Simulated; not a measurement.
## arsenene bilayer, AA': dipole of the cell against applied field, fitted and tested on a withheld row

System: arsenene bilayer, AA', 4 As in the cell. Cell as run: a = 3.569, b = 3.569, c = 24.643 Å, angles 90.0, 90.0, 120.0°, 4 atoms. From the study “Arsenene bilayer (AA') in a perpendicular field”.

Method: plane-wave DFT, PBE-D3(BJ), built-in PAW; response to a field along the normal, atoms held. Semilocal functionals give gaps that are too small, and excitons are not included. Spin-orbit coupling is left out.

The table, with one value held back:

| applied field (V/Å) | dipole of the cell (e·Å) |
| --- | --- |
| -0.2 | -0.0998 |
| -0.1 | -0.0499 |
| 0 | 0.0000 |
| 0.1 | 0.0499 |
| 0.2 | ? |
| 0.35 | 0.1749 |

**Question.** Fit the rows given and predict the dipole of the cell at applied field = 0.2 V/Å.

**Law.** In a weak field the induced dipole is proportional to the field, so the points should lie on a straight line whose intercept is the permanent dipole. In symbols, p = c0 + c1 F, with dipole of the cell in e·Å.

**Fit.** Least squares on 5 rows: the means are 0.03 for F and 0.01502 for the value; the sums about the means are Sxx = 0.178 and Sxy = 0.088902. So c1 = Sxy/Sxx = 0.499449 and c0 = 0.01502 − c1 × 0.03 = 3.6517e-5.

| applied field (V/Å) | computed | fit | computed − fit |
| --- | --- | --- | --- |
| -0.2 | -0.0998 | -0.09985 | 0.00005 |
| -0.1 | -0.0499 | -0.04991 | 0.00001 |
| 0 | 0.0000 | 0.00004 | -0.00004 |
| 0.1 | 0.0499 | 0.04998 | -0.00008 |
| 0.35 | 0.1749 | 0.17484 | 0.00006 |

The slope, 0.499 e Å²/V, is the response of the cell; times 14.40 eV Å it is a polarisability volume α of 7.19 Å³. Over the cell's area of 11.03 Å², 4πα/A = 8.19 Å, which in a slab model is d (1 − 1/ε).

**Prediction.** At applied field = 0.2 V/Å the law predicts 0.09993 e·Å. The computed value is 0.0998 e·Å, 0.00013 below the prediction (0.1 % of it). The row lies between fitted rows, so this is an interpolation. The miss is 2.4 times the rms residual of the fit, 0.00005.

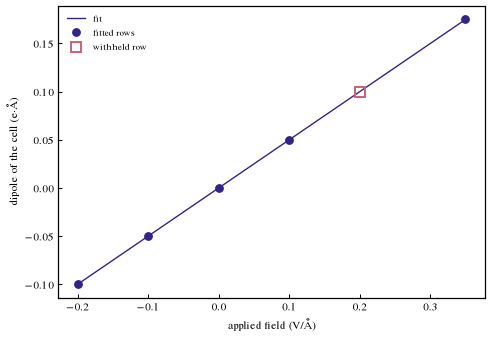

The rows, the fitted law and the withheld row.

Wall times in the study that this comes from, which may hold more runs than are used here (PBE-D3(BJ), As, 4 atoms, k-mesh 18×18×1, cutoff 420 eV), all on 4 threads of Arm Neoverse V2, shared host:

| run | runs | wall time |
| --- | --- | --- |
| SCF, bands and DOS | 2 | 22 to 24 s each |
| SCF and bands | 4 | 14 s each |

[Hosts, paths, dates, database ids (printed as entryN), source tags and the programs' standing remarks are cut or masked in the printed files.]

[Maps of the electrostatic potential energy from the program leave out the sawtooth potential of an applied field or a dipole correction, so their vacuum need not be flat; planar profiles and work functions include it.]
